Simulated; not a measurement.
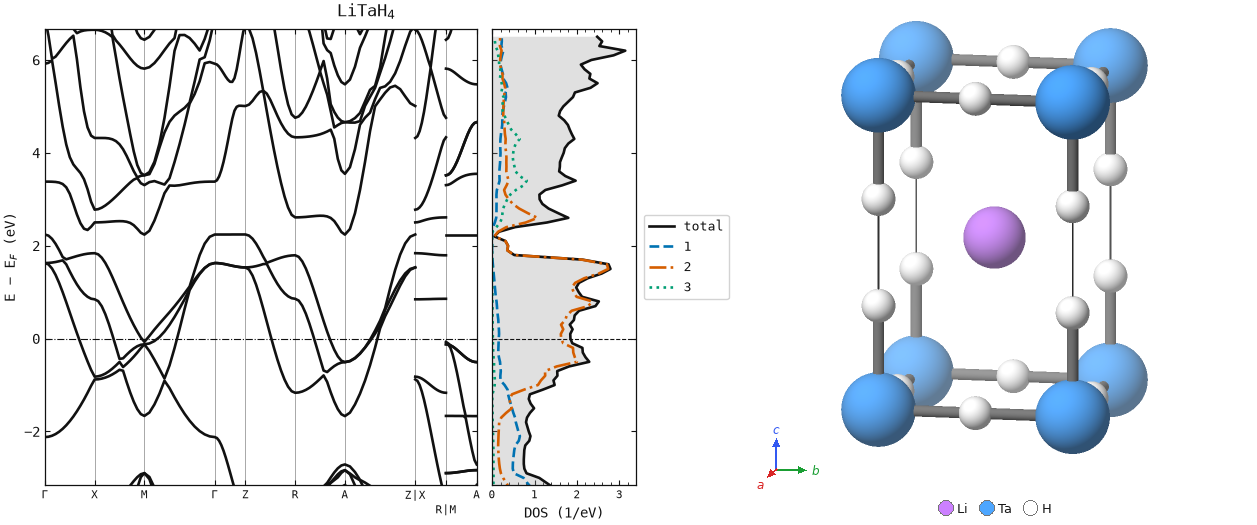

Band structure and density of states, beside the structure. Energies are counted from the Fermi level. The partial curves are projected on Löwdin-orthogonalised atomic shells; they sum to less than the total at higher energies, where shells without a projector contribute.

The material is LiTaH$_{4}$, space group P4/mmm (No. 123), 6 atoms in the cell.

Level of theory: DFT PBE, scalar-relativistic, plane waves, PAW, no spin polarisation, 10×10×8 k mesh, 420 eV cutoff.

Q: Assign each number in the legend. The candidates: H 1s, Li 2s, Ta 5d.

A: 1 is H 1s; 2 is Ta 5d; 3 is Li 2s.

Q: Metal, semiconductor or insulator?

A: A metal: 3 bands cross the Fermi level along this path.

The structure is an invented one, so it need not be a known or stable phase. Spin-orbit coupling is left out, which matters for Ta.

The PBE single point behind this (6 atoms in its input) took 66 s on one thread of Arm Neoverse V2, with a peak memory of 0.44 GiB. The host was shared, so the time is rough. The program was a development build.
